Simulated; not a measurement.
# How the Na(110) surface relaxes

A slab of four planes of Na, cut to show its Na(110) face. The atoms were relaxed with PBE. Deeper planes are drawn paler.

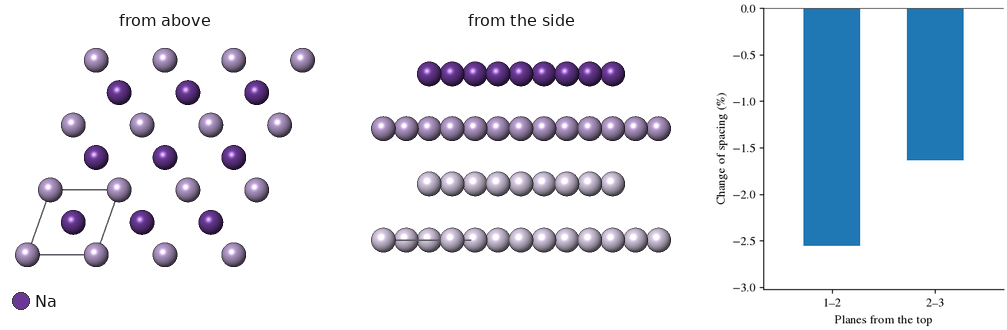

Before relaxing, all planes stood 2.991 Å apart, as in the crystal. The two lowest planes were held in place. The outermost spacing shrinks to 2.914 Å, by 2.6 %, and the one below it shrinks by 1.6 %. A surface atom has six nearest neighbours, an atom inside the crystal eight. On many metal surfaces this lack draws the outermost plane inward. The slab is thin and keeps the crystal's measured lattice constant in the plane, not the one that PBE would give, so the percentages describe this slab better than a thick crystal.

Measured cost: 8.3 s on 4 threads of Arm Neoverse V2, shared host (relaxation of atoms, PBE, Na, 4 atoms, k-mesh 9×9×1, cutoff 420 eV).
